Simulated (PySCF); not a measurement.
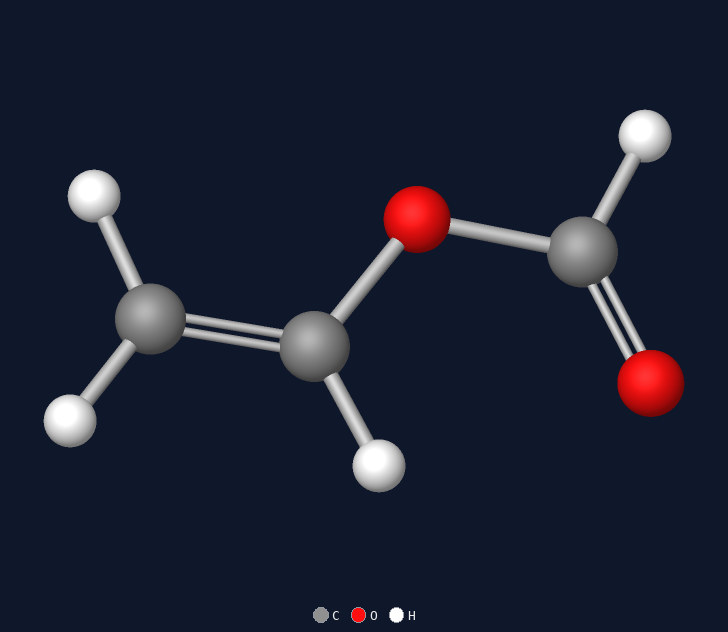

Rendered structure (ball-and-stick style).

The geometry was computed by an optimisation with PBE0-D3(BJ)/def2-SVP. No frequency run is at hand to confirm it as a minimum.

### Count the atoms of each element.

C₃H₄O₂, 9 atoms: 3 carbon, 4 hydrogen and 2 oxygen.

### How many sets of symmetry-equivalent atoms are there?

9: 1 C, 1 C, 1 O, 1 C, 1 O, 1 H, 1 H, 1 H, 1 H.

### Give a SMILES string for it.

C=COC=O

### What is the point group of this geometry?

Cs.

### Name functional groups in it.

Among them: ester, alkene.

Timing: the PBE0-D3(BJ)/def2-SVP geometry optimisation behind this (9 atoms in its input) took 34 s of wall time on one thread (processor not recorded).
